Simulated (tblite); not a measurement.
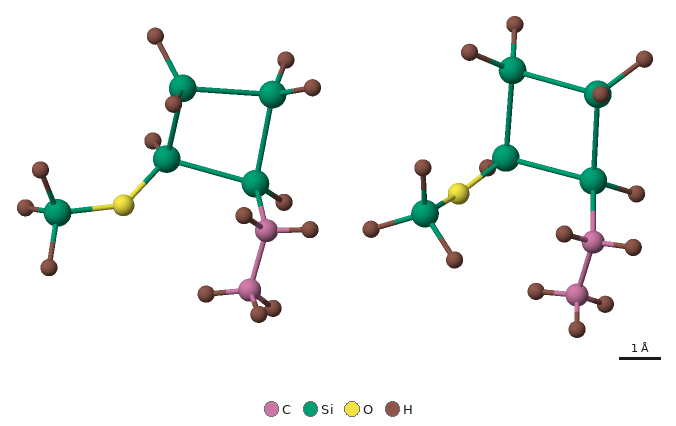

Two geometries of C$_{2}$H$_{14}$OSi$_{5}$, drawn at one scale. One is the start of a relaxation, the other its converged end. A ball-and-stick model, seen face on.

All numbers below come from tblite 0.8.0, GFN2-xTB geometry optimisation, gas phase. 

Question: Which of the two is the end point?

Answer: The right one is the relaxed one. The energy falls by 0.647 eV in 180 geometry steps. The atom that moves furthest after the best rigid fit is an H atom (2.14 Å). By element the largest moves are H 2.14 Å, Si 1.03 Å, C 0.62 Å, O 0.37 Å. Some distances before and after: Si–Si 2.266 → 2.371 Å, Si–Si 2.283 → 2.363 Å, O–Si 1.658 → 1.610 Å, C–Si 1.869 → 1.915 Å. Among the angles between lasting bonds that change: O–Si–H 112.6° → 98.4°, Si–O–Si 140.2° → 154.2°, Si–Si–H 113.8° → 125.1°. Groups turn about O–Si by about 110°, O–Si by about 90°, Si–Si by about 35°.

Run time: a run of the GFN2-xTB geometry optimisation behind this (22 atoms in its input) took 3.8 s (wall time) on one thread of Intel Xeon, with a peak memory of 0.18 GiB. The host was shared, so the time is rough.
